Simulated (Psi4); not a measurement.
# CO2 (SMILES O=C=O) at HF/cc-pVTZ

What is the vertical singlet–triplet gap of CO2 at HF/cc-pVTZ? 

The calculation is run with Psi4 1.11.

3 further runs of the same task are left out: 3 set aside as unsound or not needed.

## (1) The system as given

CO2 has 3 atoms, charge 0, and is taken as a singlet. SMILES: `O=C=O`. The coordinates come from a PBE0-D4/def2-TZVP relaxation.

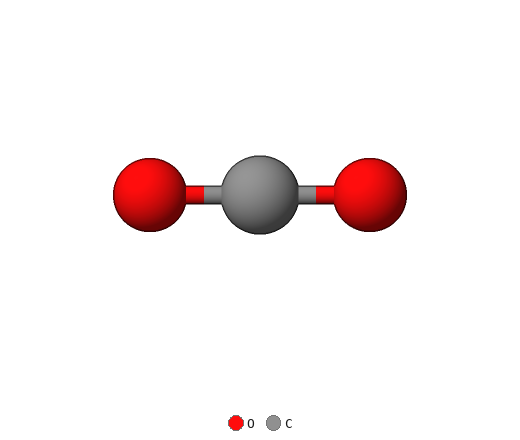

Viewed from a chosen angle; oxygen red, carbon grey.

## (2) Energy and gradient at HF/cc-pVTZ

Contents of input.json:

```json
{
  "schema_name": "qcschema_input",
  "schema_version": 1,
  "molecule": {
    "schema_name": "qcschema_molecule",
    "schema_version": 2,
    "symbols": ["O", "C", "O"],
    "geometry": [0.70226002, -2.06339196, 0.16673054, 0.00022677, 9.449e-05, 0.00013228, -0.70250569, 2.06329747, -0.16684392],
    "molecular_charge": 0,
    "molecular_multiplicity": 1,
    "fix_symmetry": "c1"
  },
  "driver": "gradient",
  "model": {
    "method": "scf",
    "basis": "cc-pVTZ"
  },
  "keywords": {
    "reference": "rhf",
    "puream": true,
    "e_convergence": 1e-09,
    "d_convergence": 1e-08,
    "scf_type": "pk",
    "scf_properties": ["MAYER_INDICES", "WIBERG_LOWDIN_INDICES", "LOWDIN_CHARGES"]
  }
}
```

Command:

```bash
$ psi4 --qcschema input.json -n 1 --memory 2200MB
```

stdout:

```text
[...]
  Running in c1 symmetry.
[...]
  Nuclear repulsion =   58.554711799711953
[...]
  Multiplicity = 1
[...]
  Nalpha       = 11
  Nbeta        = 11
[...]
    Number of basis functions: 90
[...]
   @RHF iter   1:  -187.62574099071912   -7.56515e-01   5.54084e-03 ADIIS/DIIS
[...]
   @RHF iter  10:  -187.70791167081069   -1.08002e-12   4.85612e-09 DIIS
[...]
    Orbital Energies [Eh]
    ---------------------
    Doubly Occupied:
       1A    -20.648291     2A    -20.648244     3A    -11.456152
       4A     -1.531236     5A     -1.478214     6A     -0.798175
       7A     -0.741872     8A     -0.715216     9A     -0.715216
      10A     -0.542654    11A     -0.542654
[...]
  @RHF Final Energy:  -187.70791167081069
   => Energetics <=
    Nuclear Repulsion Energy =             58.5547117997119528
    One-Electron Energy =                -372.8894013670206959
    Two-Electron Energy =                 126.6267778964980124
    Total Energy =                       -187.7079116708106881
[...]
 Multipole Moments:
 ------------------------------------------------------------------------------------
     Multipole            Electronic (a.u.)      Nuclear  (a.u.)        Total (a.u.)
 ------------------------------------------------------------------------------------
 L = 1.  Multiply by 2.5417464519 to convert [e a0] to [Debye]
 Dipole X            :          0.0002916           -0.0000006            0.0002911
 Dipole Y            :          0.0001213           -0.0000002            0.0001211
 Dipole Z            :          0.0000000            0.0000000            0.0000000
 Magnitude           :                                                    0.0003153
[...]
  -Total Gradient:
     Atom            X                  Y                   Z
    ------   -----------------  -----------------  -----------------
       1        0.016068458055    -0.047510773125    -0.000000000000
       2        0.000086397613     0.000042928864     0.000000000000
       3       -0.016154855668     0.047467844261     0.000000000000
[...]
```

The result, in JSON:

```text
{
 "driver": "gradient",
 "model": {
  "method": "scf",
  "basis": "cc-pVTZ"
 },
 "success": true,
 "return_result": [0.016068458054823598, -0.04751077312490137, -1.0879933886661922e-13, 8.63976132238262e-05, 4.29288639432639e-05, 6.276908774682728e-16, -0.01615485566820113, 0.04746784426080297, 1.0817164798993624e-13],
 "properties": {
  "calcinfo_nbasis": 90,
  "calcinfo_nmo": 90,
  "calcinfo_nalpha": 11,
  "calcinfo_nbeta": 11,
  "calcinfo_natom": 3,
  "nuclear_repulsion_energy": 58.55471179971195,
  "return_energy": -187.7079116708107,
  "return_gradient": [0.016068458054823598, -0.04751077312490137, -1.0879933886661922e-13, 8.63976132238262e-05, 4.29288639432639e-05, 6.276908774682728e-16, -0.01615485566820113, 0.04746784426080297, 1.0817164798993624e-13],
  "scf_one_electron_energy": -372.8894013670207,
  "scf_two_electron_energy": 126.62677789649801,
  "scf_dipole_moment": [0.00029108872418198706, 0.00012110309215579429, 7.768194460795956e-16],
  "scf_total_energy": -187.7079116708107,
  "scf_total_gradient": [0.016068458054823598, -0.04751077312490137, -1.0879933886661922e-13, 8.63976132238262e-05, 4.29288639432639e-05, 6.276908774682728e-16, -0.01615485566820113, 0.04746784426080297, 1.0817164798993624e-13],
  "scf_iterations": 10
 }
}
```

Wall time 17 s (1 thread of Intel Xeon at 2.50GHz (Skylake/Cascade Lake), shared host); peak memory 0.34 GiB.

## (3) The triplet: the energy at UHF/cc-pVTZ

Contents of co2.py:

```python
import psi4

psi4.set_memory(2200000000)
psi4.set_num_threads(1)
psi4.set_output_file('co2.out', False)

geom = psi4.geometry("""
0 3
O      0.371620    -1.091900     0.088230
C      0.000120     0.000050     0.000070
O     -0.371750     1.091850    -0.088290
symmetry c1
no_reorient
no_com
""")

psi4.set_options({
    'reference': 'uhf',
    'puream': True,
    'e_convergence': 1e-09,
    'd_convergence': 1e-08,
    'scf_type': 'pk',
    'maxiter': 100,
})

e_tot, wfn = psi4.energy("hf/cc-pVTZ", molecule=geom, return_wfn=True)
psi4.oeprop(wfn, "QUADRUPOLE", "LOWDIN_CHARGES", "MAYER_INDICES")
print(f'total energy {e_tot:.8f} hartree = {e_tot * 27.211386:.5f} eV')
for k, v in sorted(psi4.core.scalar_variables().items()):
    print(f'{k:45s} {v:18.10f}')
```

Command:

```bash
$ python co2.py
```

co2.out:

```text
[...]
  Running in c1 symmetry.
[...]
  Nuclear repulsion =   58.554711849314685
[...]
  Multiplicity = 3
[...]
  Nalpha       = 12
  Nbeta        = 10
[...]
    Number of basis functions: 90
[...]
   @UHF iter   1:  -187.37276261295085   -5.03537e-01   3.52429e-03 ADIIS/DIIS
[...]
   @UHF iter  16:  -187.42998482194903   -5.57066e-11   8.32252e-09 DIIS
[...]
   @S^2 Observed:                2.019380469E+00
[...]
    Orbital Energies [Eh]
    ---------------------
    Alpha Occupied:
       1A    -20.693160     2A    -20.693131     3A    -11.325330
       4A     -1.570609     5A     -1.526085     6A     -0.846122
       7A     -0.831762     8A     -0.774703     9A     -0.725876
      10A     -0.724647    11A     -0.597162    12A     -0.230491
    Alpha Virtual:
      13A      0.165515    14A      0.215784    15A      0.333745
      16A      0.385259    17A      0.427016    18A      0.541819
      19A      0.659913    20A      0.678139    21A      0.701014
      22A      0.715426    23A      0.771332    24A      0.772391
      25A      0.894754    26A      0.932782    27A      1.182919
[...]
  @UHF Final Energy:  -187.42998482194903
   => Energetics <=
    Nuclear Repulsion Energy =             58.5547118493146854
    One-Electron Energy =                -372.6530432702620601
    Two-Electron Energy =                 126.6683465989983404
    Total Energy =                       -187.4299848219490343
  UHF NO Occupations:
  HONO-2 :   10  A 1.9950741
  HONO-1 :   11  A 1.0000000
[...]
 Multipole Moments:
 ------------------------------------------------------------------------------------
     Multipole            Electronic (a.u.)      Nuclear  (a.u.)        Total (a.u.)
 ------------------------------------------------------------------------------------
 L = 1.  Multiply by 2.5417464519 to convert [e a0] to [Debye]
 Dipole X            :         -0.0011927           -0.0006047           -0.0017974
 Dipole Y            :         -0.0005659           -0.0001890           -0.0007548
 Dipole Z            :         -0.0008606           -0.0001134           -0.0009740
 Magnitude           :                                                    0.0021793
 L = 2.  Multiply by 1.3450342976 to convert [e a0^2] to [Debye ang]
 Quadrupole XX       :        -19.3842077            7.8934673          -11.4907404
 Quadrupole XY       :         23.7708562          -23.1881270            0.5827292
[...]
```

Standard output:

```text
total energy -187.42998482 hartree = -5100.22966 eV
CURRENT ENERGY                                   -187.4299848219
CURRENT REFERENCE ENERGY                         -187.4299848219
DD SOLVATION ENERGY                                 0.0000000000
HF KINETIC ENERGY                                 188.0865271893
HF POTENTIAL ENERGY                              -375.5165120112
HF TOTAL ENERGY                                  -187.4299848219
HF VIRIAL RATIO                                     1.9965093599
NUCLEAR REPULSION ENERGY                           58.5547118493
ONE-ELECTRON ENERGY                              -372.6530432703
PCM POLARIZATION ENERGY                             0.0000000000
PE ENERGY                                           0.0000000000
SCF ITERATION ENERGY                             -187.4299848219
SCF ITERATIONS                                     16.0000000000
SCF TOTAL ENERGY                                 -187.4299848219
TWO-ELECTRON ENERGY                               126.6683465990
```

It took 7.8 s on 1 thread of Intel Xeon at 2.50GHz (Skylake/Cascade Lake), shared host; peak memory 0.34 GiB.

## (4) What came out

At HF/cc-pVTZ:

| quantity | value |
| --- | --- |
| singlet: total energy | -187.70791 Eh |
| singlet: dipole moment | 0.00 D |
| singlet: HOMO energy | -14.77 eV |
| singlet: LUMO energy | 4.78 eV |
| singlet: HOMO–LUMO gap | 19.55 eV |
| singlet: largest force on an atom | 2.579 eV/Å |
| triplet: total energy | -187.42998 Eh |
| triplet: dipole moment | 0.01 D |
| triplet: HOMO energy (highest over α and β) | -6.27 eV |
| triplet: LUMO energy (lowest over α and β) | -1.03 eV |
| triplet: ⟨S²⟩ | 2.019 |
| vertical energy of the triplet above the singlet | 7.563 eV |

What this shows: At this shape the triplet lies 7.56 eV (174 kcal/mol) above the singlet. The largest force (singlet) is 2.58 eV/Å: the shape isn't a stationary point for this species at this level.
